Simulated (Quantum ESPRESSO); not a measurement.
# Band gap under strain: honeycomb ZnSe monolayer

Runs of a honeycomb ZnSe monolayer, by PBE in Quantum ESPRESSO; each point is a run of its own.

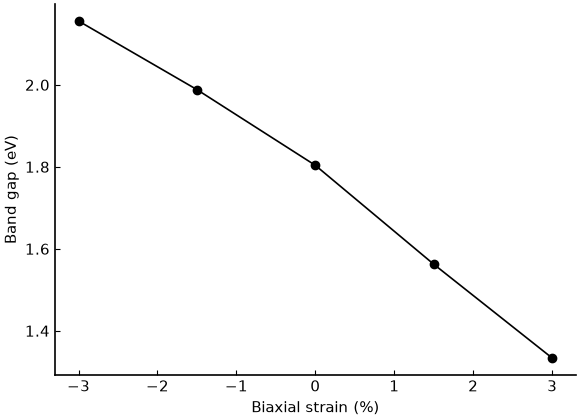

The gap is 1.80 eV in the starting cell, from which the strain counts, 2.16 eV at −3 % and 1.33 eV at +3 %. The gaps are taken between the mesh's k-points, so a finer mesh can make them a little smaller.

| Biaxial strain (%) | Band gap (eV) |
| --- | --- |
| −3 | 2.16 |
| −1.5 | 1.99 |
| 0 | 1.80 |
| 1.5 | 1.56 |
| 3 | 1.33 |

Values given without a source come from calculations.

Measured cost: 6.2 min on 4 MPI ranks of Arm Neoverse V2, shared host (Quantum ESPRESSO, whole script of 5 runs, PBE, ZnSe, k-mesh 12×12×1, cutoff 78 Ry).

[This study's Quantum ESPRESSO runs used version 7.5.]
